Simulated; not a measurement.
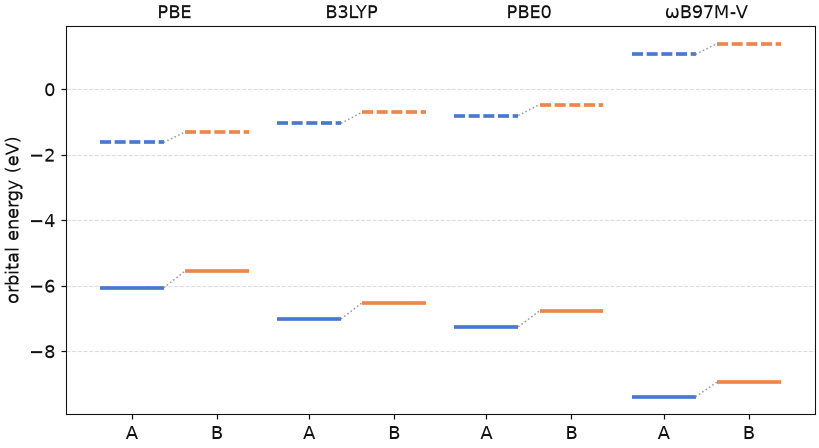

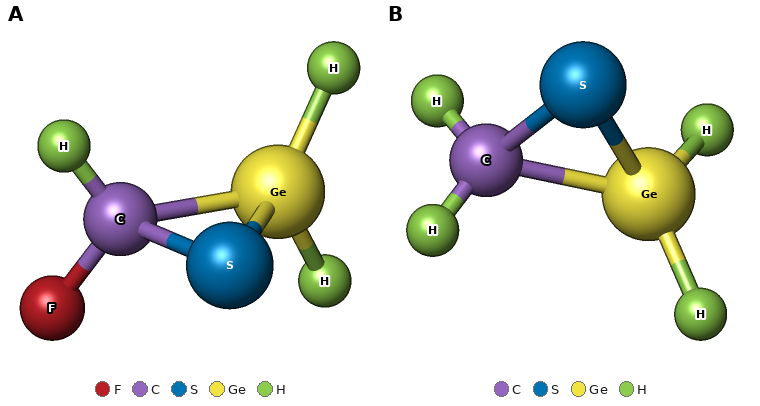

One change: A, CH₃FGeS (SMILES F[C@H]1[S][GeH2]1), becomes B, CH₄GeS (SMILES [CH2]1[S][GeH2]1). F on C is replaced by H. HOMO (solid) and LUMO (dashed) computed in def2-TZVPP at PBE0-D4/def2-TZVP geometries, both minima by their frequencies, gas phase. Empty levels above zero depend strongly on the basis.

Question: What does the change do to HOMO and LUMO?

Answer: PBE: the HOMO rises by 0.51 eV, the LUMO rises by 0.32 eV, and the separation goes from 4.44 to 4.25 eV. B3LYP: the HOMO rises by 0.50 eV, the LUMO rises by 0.34 eV, and the separation goes from 5.98 to 5.81 eV. PBE0: the HOMO rises by 0.49 eV, the LUMO rises by 0.33 eV, and the separation goes from 6.45 to 6.30 eV. ωB97M-V: the HOMO rises by 0.44 eV, the LUMO rises by 0.33 eV, and the separation goes from 10.45 to 10.34 eV.

Question: Do the functionals agree on the effect?

Answer: They agree on the direction for both levels; the HOMO shift lies between 0.44 and 0.51 eV and the LUMO shift between 0.32 and 0.34 eV, while the separations themselves differ by up to 6.1 eV between functionals.
